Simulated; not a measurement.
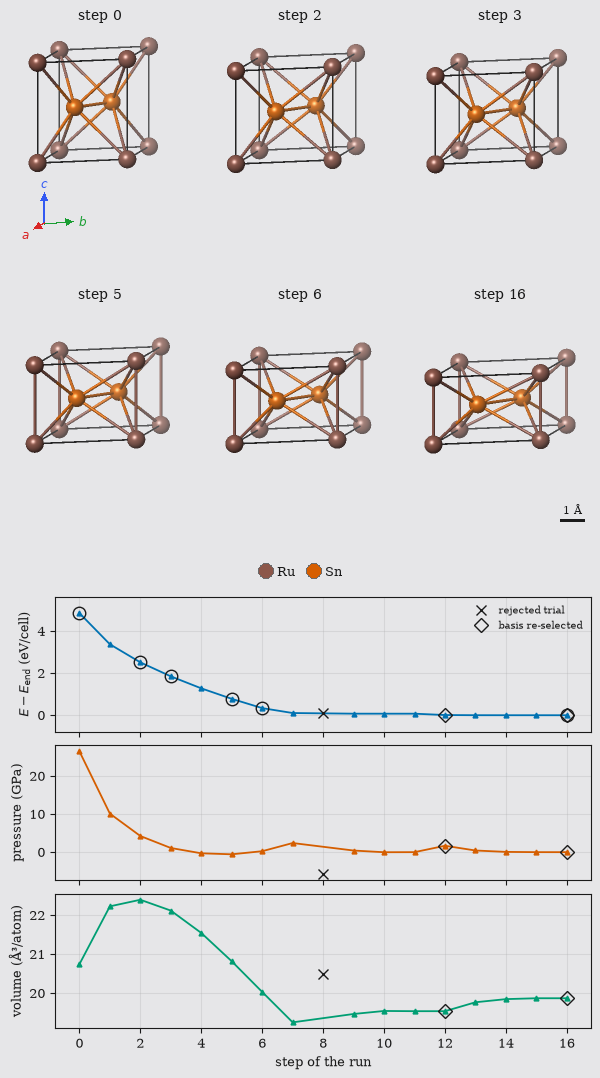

Frames of a relaxation of crystalline Sn2Ru (built on the AlB2 type), marked on the history of the run. A ball-and-stick model of the cell of the calculation, seen slightly off an axis.

The calculation used DFT PBEsol, scalar-relativistic, plane waves, PAW. Settings: plane-wave cutoff 420 eV; k-point mesh 10 × 10 × 8; occupations gaussian; smearing width 0.05 eV; no spin polarisation; cell and atoms relaxed; force threshold 0.01 eV/Å; at most 60 steps.

Q: What happens along the run?

A: The energy falls by 4.857 eV per cell of the calculation in 13 accepted moves (16 points after the start). All forces vanish by symmetry, so only the cell relaxes. Pressure: 26.50 GPa at the start and −0.01 GPa at the end. The line search rejected the trial step at point 8 of the run. At 2 points the geometry stayed and the basis and grid were re-selected for the new cell (energy shift of 64.3 meV per cell of the calculation at most each time). No atom moves by more than 0.005 Å relative to the cell. Cell: a = b 4.049 → 4.849 Å (+19.8 %), c 4.384 → 2.927 Å (−33.2 %). Volume −4.2 %. Near-neighbour distances that change, for instance: Ru–Ru 4.384 → 2.927 Å, Sn–Sn 4.384 → 2.927 Å, Sn–Sn 2.337 → 2.800 Å, Ru–Sn 3.204 → 3.159 Å. The space group stays P6/mmm (No. 191). The run took of the order of 3 core-minutes on a shared host. From step 0 to 2: volume +8.0 %, energy −2.342 eV per cell of the calculation. From step 2 to 3: volume −1.2 %, energy −0.666 eV per cell of the calculation. From step 3 to 5: volume −5.9 %, energy −1.069 eV per cell of the calculation. From step 5 to 6: volume −3.8 %, energy −0.441 eV per cell of the calculation. From step 6 to 16: volume −0.8 %, energy −0.339 eV per cell of the calculation.
